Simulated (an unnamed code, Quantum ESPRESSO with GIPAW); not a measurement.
# ⁷Li NMR of Li₁₀P₄S₁₅ glass, atom by atom

The model of thiophosphate glass has 29 atoms (Li₁₀P₄S₁₅). It was melted and quenched by classical molecular dynamics and then relaxed with PBE-D3(BJ). Before the relaxation O was replaced by S. Each point is one Li atom, with its shielding from a GIPAW calculation (PBE, Quantum ESPRESSO), turned into a shift against Li⁺ in water by a line through measured crystals, and its coupling from the field gradient by the unnamed code. The number in square brackets counts the bonded anions.

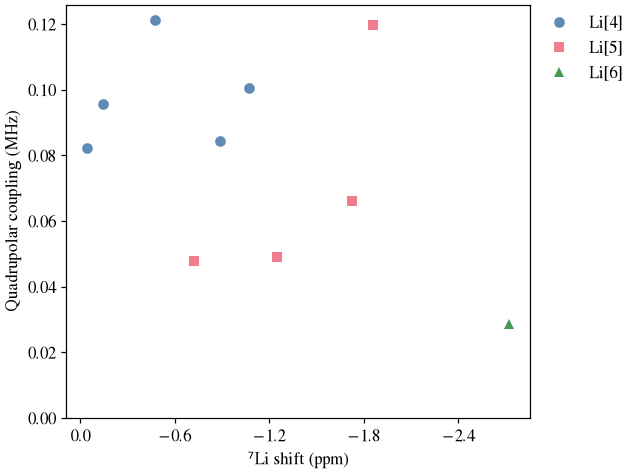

Li[4] averages −0.5 ppm and Li[5] −1.4 ppm. They overlap on this axis, so a line's position alone doesn't always tell them apart. With so few atoms and so fast a quench the model tells how the surroundings show in the spectrum, not how common each is in a real glass.

Measured cost of this study's runs, whether or not they are used above (Li10P4S15, 29 atoms, k-mesh 2×2×2), on shared hosts:

| program | run | level | cutoff | hardware | wall time |
| --- | --- | --- | --- | --- | --- |
| unnamed code | cell relaxation | PBE-D3(BJ) | 420 eV | 8 threads of Arm Neoverse V2 | 2.2 min |
| unnamed code | SCF and fields at the nuclei | PBE | 420 eV | 8 threads of Arm Neoverse V2 | 7.2 s |

Each time is that of one step. Some steps read the files of earlier runs, which need not all be listed here.

[This study's Quantum ESPRESSO runs used a patched development version (8.0dev).]
